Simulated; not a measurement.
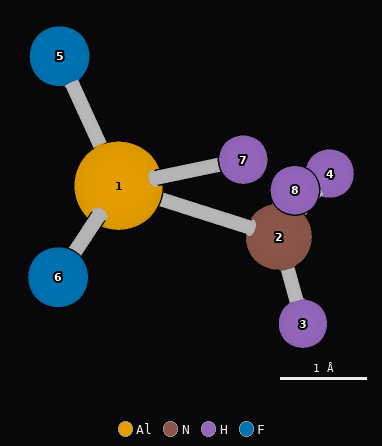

Figure 1. The starting structure (ball-and-stick view, seen at a tilt; atoms are numbered from 1 in the order of the input). Sticks mark near contacts. Bond lengths as drawn: Al–F 1.69 Å, Al–H 1.86 Å, Al–N 2.27 Å and H–N 1.06 Å.

## Run report: AlNH₄F₂, geometry relaxation

- system: AlNH₄F₂
- method: RKS PBE0-D4/def2-SVP

The input holds or restrains some coordinates. It belongs to a series of runs on one base structure; here: pulled along the bonds that form and break, towards end B. Figures and captions count atoms from 1; the log counts them from 0 in places.

### Output
```
The last accepted step is kept in [file] (removed where the run ends without a failure and the disk answers)
Engine: dft, aarch64-unknown-linux-gnu
Functional definition: PBE0
  parameter a = 0.25
  parameter kappa = 0.804
  parameter beta = 0.06672455060314922
  exchange = (1 - a)*pbe_x(kappa = kappa, mu = beta*pi^2/3) + a*exact_x
  correlation = pbe_c(beta = beta)
823 factors; integrals over basis functions are off by at most 3.4e-4 eV
mean field evaluation 1: about -13562.5700 eV, gradient 6.5e1 eV
mean field evaluation 2: about -13544.8817 eV, gradient 1.1e2 eV
mean field evaluation 4: about -13570.2456 eV, gradient 7.0e0 eV
mean field evaluation 8: about -13570.3444 eV, gradient 2.7e-2 eV
mean field -13570.34436447 eV, -498.7009570845 hartree, gradient 2.3e-5 eV, S^2 0.000000; 0 other end points of the search recorded, 0 dependent functions left out
the calculation of the forces begins
reference -13570.34439510 eV, -498.7009582102 hartree; 21, 21 occupied and 59, 59 virtual orbitals, 823 factors
relax step   1: F+E_penalty+E_count = -13570.44040184 eV  Δ(F+E_penalty+E_count) = +0.000e0 eV  max|allowed force component| = 2.123e0 eV/Å  E_restraint = 25.56680286 eV  max|allowed force component, restraints' pulls added| = 2.817e1 eV/Å  Δτ_max = 0.0000 Å  (26 SCF iters, accepted)
  distance Al 0 - H 6 = 1.8600 Å
  distance H 7 - N 1 = 1.5524 Å
  distance Al 0 - N 1 = 2.2700 Å
  distance H 7 - H 6 = 1.0541 Å
these checks for a lower state are left out or cut short: starts, cluster_reference, orbital_swaps, neighbouring_geometries, increment
823 factors; integrals over basis functions are off by at most 3.7e-4 eV
mean field evaluation 16: about -13569.5882 eV, gradient 1.2e1 eV
mean field -13570.43672077 eV, -498.7043511158 hartree, gradient 9.6e-6 eV, S^2 0.000000; 0 other end points of the search recorded, 0 dependent functions left out
the calculation of the forces begins
reference -13570.43675126 eV, -498.7043522364 hartree; 21, 21 occupied and 59, 59 virtual orbitals, 823 factors
relax step   2: F+E_penalty+E_count = -13570.52354910 eV  Δ(F+E_penalty+E_count) = -8.315e-2 eV  max|allowed force component| = 4.609e0 eV/Å  E_restraint = 11.84461450 eV  max|allowed force component, restraints' pulls added| = 1.918e1 eV/Å  Δτ_max = 0.1946 Å  (33 SCF iters, accepted)
  distance Al 0 - H 6 = 1.7682 Å
  distance H 7 - N 1 = 1.3492 Å
  distance Al 0 - N 1 = 2.4741 Å
  distance H 7 - H 6 = 1.3645 Å
these checks for a lower state are left out or cut short: starts, cluster_reference, orbital_swaps, neighbouring_geometries, increment
823 factors; integrals over basis functions are off by at most 5.4e-4 eV
mean field -13571.14299388 eV, -498.7303061739 hartree, gradient 8.7e-6 eV, S^2 0.000000; 0 other end points of the search recorded, 0 dependent functions left out
the calculation of the forces begins
reference -13571.14302448 eV, -498.7303072984 hartree; 21, 21 occupied and 59, 59 virtual orbitals, 823 factors
relax step   3: F+E_penalty+E_count = -13571.22782748 eV  Δ(F+E_penalty+E_count) = -7.043e-1 eV  max|allowed force component| = 4.649e0 eV/Å  E_restraint = 3.85181706 eV  max|allowed force component, restraints' pulls added| = 9.987e0 eV/Å  Δτ_max = 0.1904 Å  (27 SCF iters, accepted)
  distance Al 0 - H 6 = 1.6698 Å
  distance H 7 - N 1 = 1.1422 Å
  distance Al 0 - N 1 = 2.6843 Å
  distance H 7 - H 6 = 1.6406 Å
these checks for a lower state are left out or cut short: starts, cluster_reference, orbital_swaps, neighbouring_geometries, increment
823 factors; integrals over basis functions are off by at most 6.5e-4 eV
mean field evaluation 32: about -13571.5378 eV, gradient 3.8e-1 eV
mean field -13571.55629486 eV, -498.7454947048 hartree, gradient 2.3e-5 eV, S^2 0.000000; 0 other end points of the search recorded, 0 dependent functions left out
the calculation of the forces begins
reference -13571.55632518 eV, -498.7454958192 hartree; 21, 21 occupied and 59, 59 virtual orbitals, 823 factors
relax step   4: F+E_penalty+E_count = -13571.64019308 eV  Δ(F+E_penalty+E_count) = -4.124e-1 eV  max|allowed force component| = 2.598e0 eV/Å  E_restraint = 0.65164731 eV  max|allowed force component, restraints' pulls added| = 4.563e0 eV/Å  Δτ_max = 0.1946 Å  (25 SCF iters, accepted)
  distance Al 0 - H 6 = 1.5811 Å
  distance H 7 - N 1 = 1.0222 Å
  distance Al 0 - N 1 = 2.9185 Å
  distance H 7 - H 6 = 1.8286 Å
these checks for a lower state are left out or cut short: starts, cluster_reference, orbital_swaps, neighbouring_geometries, increment
823 factors; integrals over basis functions are off by at most 6.6e-4 eV
mean field -13571.72139160 eV, -498.7515618981 hartree, gradient 1.1e-5 eV, S^2 0.000000; 0 other end points of the search recorded, 0 dependent functions left out
the calculation of the forces begins
reference -13571.72142255 eV, -498.7515630354 hartree; 21, 21 occupied and 59, 59 virtual orbitals, 823 factors
relax step   5: F+E_penalty+E_count = -13571.80387199 eV  Δ(F+E_penalty+E_count) = -1.637e-1 eV  max|allowed force component| = 2.722e0 eV/Å  E_restraint = 0.03824847 eV  max|allowed force component, restraints' pulls added| = 1.166e0 eV/Å  Δτ_max = 0.1944 Å  (26 SCF iters, accepted)
  distance Al 0 - H 6 = 1.5681 Å
  distance H 7 - N 1 = 1.0461 Å
  distance Al 0 - N 1 = 3.0748 Å
  distance H 7 - H 6 = 1.8759 Å
these checks for a lower state are left out or cut short: starts, cluster_reference, orbital_swaps, neighbouring_geometries, increment
823 factors; integrals over basis functions are off by at most 6.8e-4 eV
mean field -13571.93124523 eV, -498.7592738769 hartree, gradient 2.5e-5 eV, S^2 0.000000; 0 other end points of the search recorded, 0 dependent functions left out
the calculation of the forces begins
reference -13571.93127750 eV, -498.7592750626 hartree; 21, 21 occupied and 59, 59 virtual orbitals, 823 factors
relax step   6: F+E_penalty+E_count = -13572.01206770 eV  Δ(F+E_penalty+E_count) = -2.082e-1 eV  max|allowed force component| = 1.542e0 eV/Å  E_restraint = 0.01771589 eV  max|allowed force component, restraints' pulls added| = 1.542e0 eV/Å  Δτ_max = 0.1939 Å  (26 SCF iters, accepted)
  distance Al 0 - H 6 = 1.5722 Å
  distance H 7 - N 1 = 1.0437 Å
  distance Al 0 - N 1 = 3.1102 Å
  distance H 7 - H 6 = 1.8859 Å
these checks for a lower state are left out or cut short: starts, cluster_reference, orbital_swaps, neighbouring_geometries, increment
823 factors; integrals over basis functions are off by at most 7.5e-4 eV
mean field -13572.03560951 eV, -498.7631091933 hartree, gradient 1.6e-5 eV, S^2 0.000000; 0 other end points of the search recorded, 0 dependent functions left out
the calculation of the forces begins
reference -13572.03564151 eV, -498.7631103693 hartree; 21, 21 occupied and 59, 59 virtual orbitals, 823 factors
relax step   7: F+E_penalty+E_count = -13572.11579310 eV  Δ(F+E_penalty+E_count) = -1.037e-1 eV  max|allowed force component| = 1.071e0 eV/Å  E_restraint = 0.02139000 eV  max|allowed force component, restraints' pulls added| = 1.949e-1 eV/Å  Δτ_max = 0.2000 Å  (25 SCF iters, accepted)
  distance Al 0 - H 6 = 1.5623 Å
  distance H 7 - N 1 = 1.0383 Å
  distance Al 0 - N 1 = 3.0934 Å
  distance H 7 - H 6 = 1.8755 Å
these checks for a lower state are left out or cut short: starts, cluster_reference, orbital_swaps, neighbouring_geometries, increment
823 factors; integrals over basis functions are off by at most 7.4e-4 eV
mean field evaluation 64: about -13572.0411 eV, gradient 1.1e-5 eV
mean field -13572.04106567 eV, -498.7633097035 hartree, gradient 1.0e-5 eV, S^2 0.000000; 0 other end points of the search recorded, 0 dependent functions left out
the calculation of the forces begins
reference -13572.04109780 eV, -498.7633108843 hartree; 21, 21 occupied and 59, 59 virtual orbitals, 823 factors
relax step   8: F+E_penalty+E_count = -13572.12125721 eV  Δ(F+E_penalty+E_count) = -5.464e-3 eV  max|allowed force component| = 9.598e-1 eV/Å  E_restraint = 0.01889462 eV  max|allowed force component, restraints' pulls added| = 6.098e-2 eV/Å  Δτ_max = 0.1041 Å  (26 SCF iters, accepted)
```

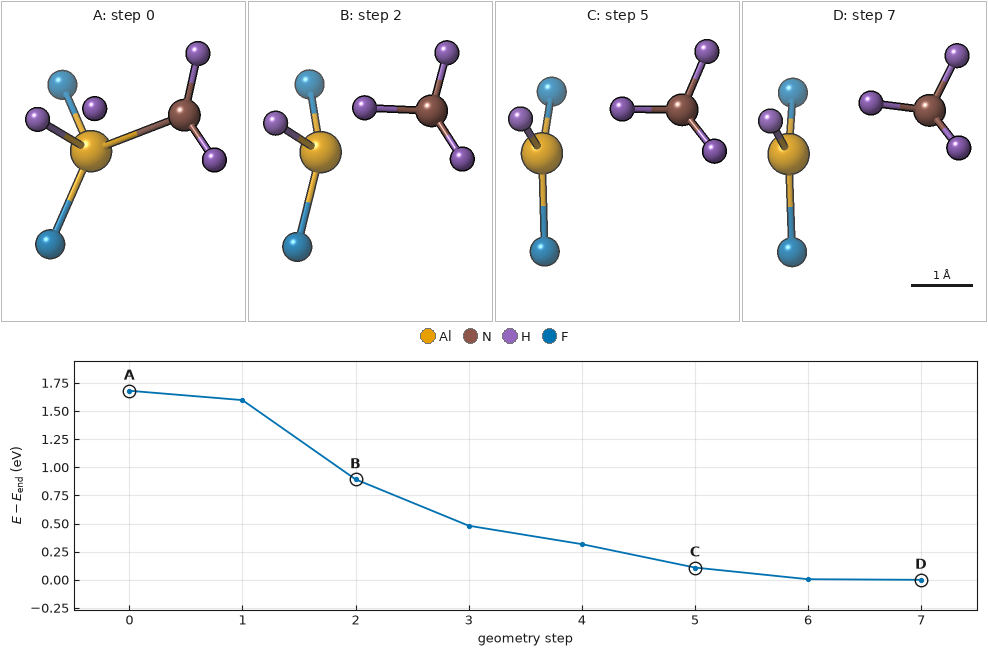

Figure 2. Frames of the restrained relaxation (ball-and-stick view, seen at a tilt) above the curves, on which the letters mark them (the first geometry is step 0 here and step 1 in the log).

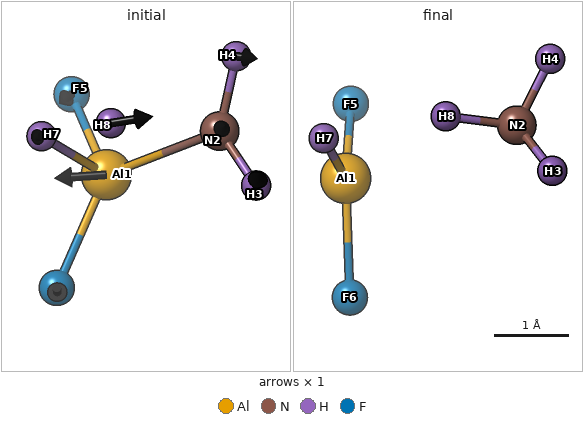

Figure 3. Before (left) and after (right) the restrained relaxation, at one scale (ball-and-stick view, seen at a tilt). The black arrows give the displacements, at true length. The largest move after the best rigid fit is that of Al1, 0.73 Å. By element the largest moves are Al 0.73 Å, H 0.62 Å, F 0.44 Å, N 0.28 Å. Among the contacts that change: Al1–N2 2.270 → 3.096 Å, N2–H8 1.552 → 1.040 Å, Al1–H7 1.860 → 1.564 Å, N2–H3 1.060 → 1.018 Å. New bonds form: N2–H8 (1.55 → 1.04 Å). Among the angles that change: F6–Al1–H7 92.8° → 121.1°, F5–Al1–H7 105.4° → 120.9°, H3–N2–H4 120.0° → 108.1°. After 7 geometry steps the energy has fallen by 1.681 eV. Largest force component: 2.1 eV/Å at the start, 0.96 eV/Å at the end. (Atoms are counted from 1 in the order of the input.)

```
  distance Al 0 - H 6 = 1.5638 Å
  distance H 7 - N 1 = 1.0398 Å
  distance Al 0 - N 1 = 3.0964 Å
  distance H 7 - H 6 = 1.8767 Å
823 factors; integrals over basis functions are off by at most 7.4e-4 eV
mean field -13572.04106567 eV, -498.7633097035 hartree, gradient 1.0e-5 eV, S^2 0.000000; 1 other end points of the search recorded, 0 dependent functions left out
the calculation of the forces begins
reference -13572.04109780 eV, -498.7633108843 hartree; 21, 21 occupied and 59, 59 virtual orbitals, 823 factors
Total energy: -13572.12128934 eV, -498.7662578692 hartree
Atom 0 at    -0.057890     0.456612    -0.564389 Å, force     0.027257    -0.202432     0.576095 eV/Å
Atom 1 at    -0.032007     0.130812     2.514706 Å, force    -0.052883     0.644554    -0.959751 eV/Å
Atom 2 at    -0.832489    -0.042892     3.118648 Å, force     0.003540     0.008452     0.000825 eV/Å
Atom 3 at     0.806888     0.120222     3.090595 Å, force    -0.001352    -0.008193     0.016246 eV/Å
Atom 4 at     1.415486    -0.044894    -1.136369 Å, force    -0.017041     0.005767     0.013836 eV/Å
Atom 5 at    -1.408146    -0.302251    -1.155460 Å, force     0.007661     0.005969     0.013073 eV/Å
Atom 6 at    -0.177342     1.718808     0.351117 Å, force    -0.025390     0.268987    -0.345035 eV/Å
Atom 7 at    -0.129700     1.086783     2.117552 Å, force     0.058208    -0.723104     0.684711 eV/Å
Dipole moment:    -0.032787     0.361158     0.664123 e Å
```

### Trajectory as extended XYZ (Å, eV, eV/Å), 8 frames, from step=1 to step=8
```
8
Properties=species:S:1:pos:R:3:forces:R:3 step=1 energy=-13570.44040
Al    0.0000    0.0000    0.0000   -0.1094   2.0994   1.9983
N     0.0000    0.0000    2.2700   -0.3069   1.3267  -2.1230
H    -0.8770   -0.2713    2.8000    1.8282   0.3140  -0.3453
H     0.8770    0.2713    2.8000   -1.5458  -1.0859  -0.3972
F     1.4635    0.0000   -0.8450   -0.8245  -0.4803   0.6741
F    -1.4635    0.0000   -0.8450    0.7947  -0.7366   0.5981
H    -0.2326    1.7497    0.5865    0.2729  -0.0482   0.6381
H    -0.1826    1.3735    1.5699   -0.1091  -1.3890  -1.0431
8
Properties=species:S:1:pos:R:3:forces:R:3 step=2 energy=-13570.52355
Al   -0.0056    0.0777   -0.1089   -0.0998   3.0446   1.9127
N    -0.0148    0.0742    2.3653   -0.4773   3.0299  -4.6090
H    -0.8717   -0.2717    2.8129    0.8570   0.3155   0.5820
H     0.8781    0.2659    2.8147   -0.3719  -0.7679   0.8085
F     1.4728   -0.0047   -0.8551    0.0008  -0.7522   0.1296
F    -1.4762   -0.0074   -0.8577   -0.2024  -1.1155  -0.1098
H    -0.2287    1.7412    0.4472    0.4200  -0.6401   0.1130
H    -0.1690    1.2480    1.7180   -0.1265  -3.1143   1.1730
8
Properties=species:S:1:pos:R:3:forces:R:3 step=3 energy=-13571.22783
Al   -0.0110    0.1709   -0.2409   -0.0127   3.0978   1.9406
N    -0.0281    0.1533    2.4433   -0.5990   2.8910  -4.6494
H    -0.8694   -0.2666    2.8275    0.5578   0.2635   0.7100
H     0.8850    0.2595    2.8352    0.2697  -0.7229   1.2130
F     1.4851   -0.0191   -0.8639    0.7427  -0.9151  -0.3205
F    -1.4928   -0.0279   -0.8712   -1.0855  -1.3516  -0.6445
H    -0.2193    1.7229    0.3388    0.4246  -0.4911  -0.1848
H    -0.1647    1.1303    1.8677   -0.2976  -2.7717   1.9357
8
Properties=species:S:1:pos:R:3:forces:R:3 step=4 energy=-13571.64019
Al   -0.0149    0.2938   -0.3918   -0.2094   1.6894   1.2114
N    -0.0425    0.2097    2.5254    0.6865   0.8547  -2.5976
H    -0.8625   -0.2630    2.8546    0.1602  -0.1297   0.7630
H     0.9031    0.2382    2.8779   -0.3349  -0.7355   0.8180
F     1.5156   -0.0552   -0.8844    0.1809  -0.6719  -0.2311
F    -1.5321   -0.0807   -0.9011   -0.2404  -1.0093  -0.4022
H    -0.2010    1.7159    0.2736    0.3056   0.1623  -0.1182
H    -0.1809    1.0644    1.9821   -0.5486  -0.1600   0.5569
8
Properties=species:S:1:pos:R:3:forces:R:3 step=5 energy=-13571.80387
Al   -0.0267    0.4302   -0.5297   -0.1487   0.0725   1.1545
N    -0.0303    0.1974    2.5364   -0.4373   1.3507  -2.7225
H    -0.8452   -0.2689    2.9087    0.3994   0.0964   0.4922
H     0.8913    0.2010    2.9252    0.0923  -0.4259   0.7697
F     1.5128   -0.1171   -0.8825   -0.6182  -0.0826  -0.1947
F    -1.5359   -0.1789   -0.9132    0.6382  -0.2407  -0.2381
H    -0.1731    1.7700    0.2719    0.1650   0.3208  -0.3732
H    -0.2081    1.0895    2.0196   -0.0907  -1.0912   1.1121
8
Properties=species:S:1:pos:R:3:forces:R:3 step=6 energy=-13572.01207
Al   -0.0432    0.4453   -0.5691   -0.2765   0.6147   1.3475
N    -0.0304    0.1545    2.5275    1.2143   0.6736  -1.0119
H    -0.8295   -0.1572    3.0643    0.0806   0.0762   0.3109
H     0.8730    0.1810    3.0665   -1.5424   0.0323  -0.5989
F     1.4231   -0.0867   -1.0458    0.6872  -0.3843  -0.3797
F    -1.4468   -0.2318   -1.0771   -0.3991  -0.3722  -0.3026
H    -0.1416    1.7478    0.3059    0.0115   0.1952  -0.3631
H    -0.2198    1.0703    2.0642    0.2242  -0.8356   0.9979
8
Properties=species:S:1:pos:R:3:forces:R:3 step=7 energy=-13572.11579
Al   -0.0496    0.4535   -0.5668   -0.0461  -0.2654   0.5581
N    -0.0670    0.1455    2.5112    0.0125   0.6193  -1.0708
H    -0.8394    0.0199    3.1566   -0.1076  -0.0347   0.0810
H     0.8001    0.0383    3.0266    0.1069   0.0212   0.1207
F     1.4328   -0.0100   -1.1564   -0.0940   0.0261   0.0572
F    -1.3891   -0.3397   -1.1437    0.0792   0.0390   0.0071
H    -0.1964    1.6994    0.3643    0.0067   0.3167  -0.3839
H    -0.1065    1.1162    2.1446    0.0424  -0.7222   0.6306
8
Properties=species:S:1:pos:R:3:forces:R:3 step=8 energy=-13572.12126
Al   -0.0579    0.4566   -0.5644    0.0273  -0.2024   0.5761
N    -0.0320    0.1308    2.5147   -0.0529   0.6446  -0.9598
H    -0.8325   -0.0429    3.1186    0.0035   0.0085   0.0008
H     0.8069    0.1202    3.0906   -0.0014  -0.0082   0.0162
F     1.4155   -0.0449   -1.1364   -0.0170   0.0058   0.0138
F    -1.4081   -0.3023   -1.1555    0.0077   0.0060   0.0131
H    -0.1773    1.7188    0.3511   -0.0254   0.2690  -0.3450
H    -0.1297    1.0868    2.1176    0.0582  -0.7231   0.6847
```

The run was set up as follows.

### Input file
```yaml
crystal:
  periodic: [false, false, false]
  atoms:
    - { symbol: Al, position_ang: [0.0, 0.0, 0.0] }
    - { symbol: "N", position_ang: [0.0, 0.0, 2.27] }
    - { symbol: H, position_ang: [-0.877, -0.2713, 2.8] }
    - { symbol: H, position_ang: [0.877, 0.2713, 2.8] }
    - { symbol: F, position_ang: [1.4635, 0.0, -0.845] }
    - { symbol: F, position_ang: [-1.4635, 0.0, -0.845] }
    - { symbol: H, position_ang: [-0.2326, 1.7497, 0.5865] }
    - { symbol: H, position_ang: [-0.1826, 1.3735, 1.5699] }
basis:
  gaussian: { orbitals: def2-SVP }
hamiltonian:
  xc: pbe0
  dispersion: d4
relax:
  f_tol: 0.15
  max_steps: 25
  restrain:
    - { distance: [0, 6], at: 1.56, k: 30.0 }
    - { distance: [7, 1], at: 1.06, k: 30.0 }
    - { distance: [0, 1], at: 3.12, k: 30.0 }
    - { distance: [7, 6], at: 1.86, k: 30.0 }
```

Run as:
```bash
dft run input.yaml --threads 1 --pin off --max-ram 2048MiB --backend cpu --events-out ev --progress --plain --runs-dir out
```

### Key numbers

| quantity | value |
| --- | --- |
| outcome | converged under the restraints of the input |
| total energy | −13572.1213 eV |
| mean-field energy | −13572.0411 eV |
| largest force (length of the vector) at the end, held atoms and coordinates included | 1.157 eV/Å |
| hardware | 1 thread of Arm Neoverse V1, 24 GiB of memory available, shared host |
| wall time | 25 s |
| peak memory | 0.15 GiB |
